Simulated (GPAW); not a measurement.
System: fcc Au, space group Fm-3m, 1 atom in the primitive cell.

```cif
data_structure
_symmetry_space_group_name_H-M 'Fm-3m'
_symmetry_Int_Tables_number 225
_cell_length_a 4.0786
_cell_length_b 4.0786
_cell_length_c 4.0786
_cell_angle_alpha 90.000
_cell_angle_beta 90.000
_cell_angle_gamma 90.000
_cell_volume 67.85
loop_
_atom_site_label
_atom_site_type_symbol
_atom_site_symmetry_multiplicity
_atom_site_Wyckoff_symbol
_atom_site_fract_x
_atom_site_fract_y
_atom_site_fract_z
_atom_site_occupancy
Au1 Au 4 a 0.00000 0.00000 0.00000 1
```

GPAW 26.7.0; r2SCAN, GPAW PAW data sets (gpaw-data 1.2.1), spin-orbit coupling, no magnetisation, 16×16×16 k mesh, 600 eV cutoff, Fermi-Dirac smearing of 0.05 eV.

What does the calculation give for the electronic structure? The path is Γ–X–W–K–Γ–L–U–W–L–K|U–X.

A metal: 2 spinor bands cross the Fermi level along this path (the two partners of a degenerate pair count as two). Bands cross the Fermi level on Γ–X, K–Γ, L–U, W–L and L–K, and not on X–W, W–K, Γ–L, U–W and U–X. At X the nearest levels lie 1.21 eV below and 0.82 eV above the Fermi level.

Spin-orbit coupling was added after a scalar SCF, so levels and gaps hold it while energy, forces, pressure and moments don't. This program's spin-orbit splittings come out too wide for heavy elements. The PAW data sets were made with another functional. The cell is at 9 GPa in this functional. Bands are joined in order of energy, so crossings between the computed points show as kinks or gaps.

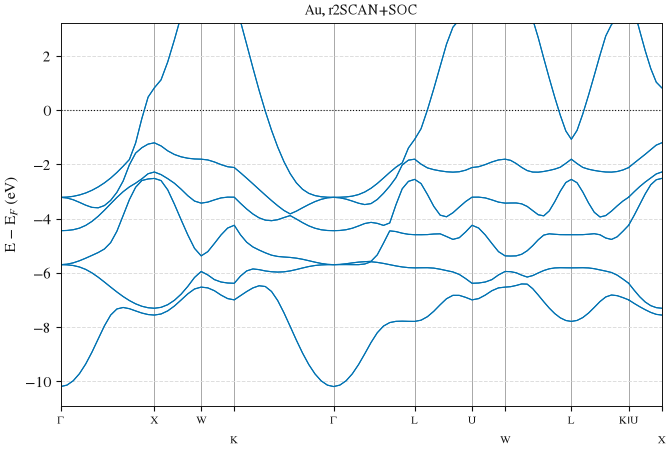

Band structure. Energies are counted from the Fermi level.

Timing: the r2SCAN band structure behind this took 2.2 min (wall time) on one thread of Intel Xeon Platinum 8375C (Ice Lake). The host was shared with other jobs.
